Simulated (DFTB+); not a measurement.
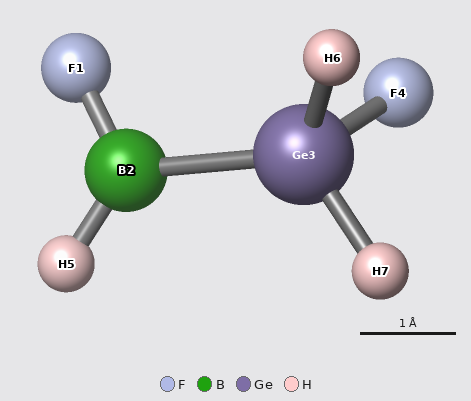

**Figure 1.** The structure as given in the input (ball-and-stick view, seen at a tilt; atoms are numbered from 1 in the order of the input). Sticks mark near contacts.

**Energy and gradient calculation of GeBH3F2**

GeBH3F2, SMILES F[BH][GeH2][F], computed with GFN2-xTB, R-SCC, dispersion built in (DFTB+ 25.1).

The geometry comes from this level: GFN2-xTB.

**Input file (dftb_in.hsd)**
```
# GFN2-XTB energy and gradient
Geometry = GenFormat {
  7 C
  F B Ge H
     1  1     -1.259650     -1.646310      0.584480
     2  2     -0.053440     -1.240900      0.316520
     3  3      0.204440      0.762210     -0.056940
     4  1     -0.891640      1.090890     -1.404320
     5  4      0.783120     -2.061720      0.291190
     6  4     -0.274090      1.813380      0.916010
     7  4      1.491270      1.282450     -0.646940
}
Hamiltonian = xTB {
  Method = "GFN2-xTB"
  SCCTolerance = 0.0001
}
Analysis = {
  PrintForces = Yes
}
Options = {
  WriteResultsTag = Yes
}
ParserOptions = {
  ParserVersion = 14
}
```

Machine: 1 thread of AMD EPYC (Zen 3), 144 GiB of memory available, shared host.

Launched with:
```bash
dftb+ > dftb.out
```

**Output**
```
|  DFTB+ development version (commit: a23bfb2)

Reading input file 'dftb_in.hsd'
Parser version: 14

--------------------------------------------------------------------------------

Processed input in HSD format written to 'dftb_pin.hsd'

Starting initialization...
--------------------------------------------------------------------------------
OpenMP threads:              1
Chosen random seed:          432539220
Current stacksize:           unlimited
Mode:                        Static calculation
Self consistent charges:     Yes
SCC-tolerance:                 0.100000E-03
Max. scc iterations:                    100
Shell resolved Hubbard:      Yes
Spin polarisation:           No
Nr. of up electrons:            12.000000
Nr. of down electrons:          12.000000
Periodic boundaries:         No
Electronic solver:           Relatively robust
Mixer:                       Broyden mixer
Mixing parameter:                  0.200000
Nr. of chrg. vec. in memory:            100
Max. SCC-cycles:                        100
tblite library version:      0.3.0
-> parametrization:          GFN2-xTB
-> repulsion:                Yes
-> dispersion:               Yes
-> halogen bonding:          No
-> electrostatics:           Yes
   -> isotropic:             Yes
   -> anisotropic:           Yes
   -> third-order:           Yes
Electronic temperature:              0.950045E-03 H      0.258520E-01 eV
Initial charges:             Set automatically (system chrg:   0.000E+00)
Included shells:             F:  s, p
                             B:  s, p
                            Ge:  s, p, d
                             H:  s
Extra options:
                             Mulliken analysis
                             Force calculation
Force type                   original

--------------------------------------------------------------------------------

***  Geometry step: 0

 iSCC Total electronic   Diff electronic      SCC error
    1   -0.14087923E+02    0.00000000E+00    0.14310884E+01
    2   -0.14234987E+02   -0.14087923E+02    0.10700596E+01
    3   -0.14268619E+02   -0.14706362E+00    0.75441369E+00
    4   -0.14265387E+02   -0.33632233E-01    0.29753390E+00
    5   -0.14273108E+02    0.32316779E-02    0.31284203E+00
    6   -0.14269640E+02   -0.77208307E-02    0.13508894E+00
    7   -0.14274143E+02    0.34677393E-02    0.81492861E-01
    8   -0.14274191E+02   -0.45027123E-02    0.67031877E-01
    9   -0.14274483E+02   -0.48274643E-04    0.57623086E-02
   10   -0.14274513E+02   -0.29182980E-03    0.11388209E-01
   11   -0.14274514E+02   -0.30309542E-04    0.20950681E-02
   12   -0.14274513E+02   -0.28974867E-06    0.14547981E-02
   13   -0.14274513E+02    0.57755398E-06    0.53324660E-03
   14   -0.14274512E+02    0.20270105E-06    0.15675502E-03
   15   -0.14274512E+02    0.39341066E-06    0.67240655E-04

Total Energy:                      -14.2293910988 H         -387.2014 eV
Extrapolated to 0K:                -14.2293910988 H         -387.2014 eV
Total Mermin free energy:          -14.2293910988 H         -387.2014 eV
Force related energy:              -14.2293910988 H         -387.2014 eV

--------------------------------------------------------------------------------
--------------------------------------------------------------------------------
SCC                                    +       0.01 ( 80.9%)       0.03 ( 86.2%)
--------------------------------------------------------------------------------
Missing                                +       0.00 ( 19.1%)       0.00 ( 13.8%)
Total                                  =       0.02 (100.0%)       0.03 (100.0%)
--------------------------------------------------------------------------------
```

**File detailed.out**
```
Fermi distribution function

Calculation with static geometry

********************************************************************************
 iSCC Total electronic   Diff electronic      SCC error
   15   -0.14274512E+02    0.39341066E-06    0.67240655E-04
********************************************************************************

 Total charge:    -0.00000000

 Atomic gross charges (e)
 Atom           Charge
    1      -0.20153702
    2       0.36955231
    3       0.18476838
    4      -0.28287415
    5      -0.06603003
    6       0.00095182
    7      -0.00483131

Nr. of electrons (up):     24.00000000
Atom populations (up)
 Atom       Population
    1       7.20153702
    2       2.63044769
    3       3.81523162
    4       7.28287415
    5       1.06603003
    6       0.99904818
    7       1.00483131

l-shell populations (up)
 Atom Sh.   l       Population
    1   1   0       1.75706492
    1   2   1       5.44447209
    2   1   0       0.91124917
    2   2   1       1.71919852
    3   1   0       1.60515385
    3   2   1       1.88249782
    3   3   2       0.32757994
    4   1   0       1.76832844
    4   2   1       5.51454571
    5   1   0       1.06603003
    6   1   0       0.99904818
    7   1   0       1.00483131

Orbital populations (up)
 Atom Sh.   l   m       Population  Label
    1   1   0   0       1.75706492  s
    1   2   1  -1       1.92310156  p_y
    1   2   1   0       1.76745016  p_z
    1   2   1   1       1.75392038  p_x
    2   1   0   0       0.91124917  s
    2   2   1  -1       0.80547636  p_y
    2   2   1   0       0.26344786  p_z
    2   2   1   1       0.65027429  p_x
    3   1   0   0       1.60515385  s
    3   2   1  -1       0.76513963  p_y
    3   2   1   0       0.53691133  p_z
    3   2   1   1       0.58044686  p_x
    3   3   2  -2       0.07440215  d_xy
    3   3   2  -1       0.08688745  d_yz
    3   3   2   0       0.07428137  d_z2
    3   3   2   1       0.05434254  d_xz
    3   3   2   2       0.03766642  d_x2-y2
    4   1   0   0       1.76832844  s
    4   2   1  -1       1.90511160  p_y
    4   2   1   0       1.78322740  p_z
    4   2   1   1       1.82620670  p_x
    5   1   0   0       1.06603003  s
    6   1   0   0       0.99904818  s
    7   1   0   0       1.00483131  s

Fermi level:                        -0.3648045829 H           -9.9268 eV
Band energy:                       -13.6185537290 H         -370.5797 eV
TS:                                  0.0000000000 H            0.0000 eV
Band free energy (E-TS):           -13.6185537290 H         -370.5797 eV
Extrapolated E(0K):                -13.6185537290 H         -370.5797 eV
Input / Output electrons (q):     24.0000000000     24.0000000000

Energy H0:                         -14.3123043313 H         -389.4576 eV
Energy SCC:                          0.0377921926 H            1.0284 eV
Total Electronic energy:           -14.2745121387 H         -388.4292 eV
Repulsive energy:                    0.0478212118 H            1.3013 eV
Total energy:                      -14.2293910988 H         -387.2014 eV
Extrapolated to 0:                 -14.2293910988 H         -387.2014 eV
Total Mermin free energy:          -14.2293910988 H         -387.2014 eV
Force related energy:              -14.2293910988 H         -387.2014 eV

Non-constrained calculation

SCC converged

Total Forces
    1     -0.000130555099     -0.000169264155      0.000134776230
    2      0.000010734660      0.000144153510      0.000007321032
    3     -0.000082341666     -0.000044167407      0.000230558028
    4      0.000006200692      0.000077281193     -0.000087199307
    5      0.000020497662     -0.000012789339     -0.000072105458
    6     -0.000074273998     -0.000092926512     -0.000067628990
    7      0.000249737749      0.000097712710     -0.000145721536

Maximal derivative component:        0.249738E-03 au

Dipole moment:    0.76337761   -0.71408217    0.85131318 au
Dipole moment:    1.94031251   -1.81501599    2.16382243 Debye
```

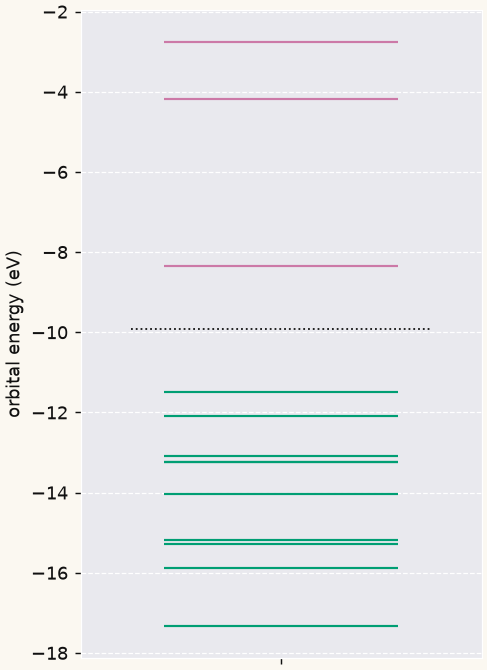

**Figure 2.** Orbital energies near the frontier; the dotted line parts filled from empty levels, and levels within 0.02 eV of each other stand side by side. Highest filled −11.50 eV, lowest empty −8.35 eV, 3.15 eV apart.

**Key numbers**

```tsv
quantity	value
outcome	converged
Mermin free energy	−14.229391 hartree
basis functions	24
largest force	0.016 eV/Å
HOMO	−11.50 eV
LUMO	−8.35 eV
dipole moment	3.43 D
peak memory	0.069 GiB
```

Settings chosen away from the usual ones: scf_conv.

The DFTB+ run behind this (7 atoms in its input) needed 0.08 s on one thread of AMD EPYC 7R43 (Zen 3). The machine was shared with other jobs, which can slow a run.
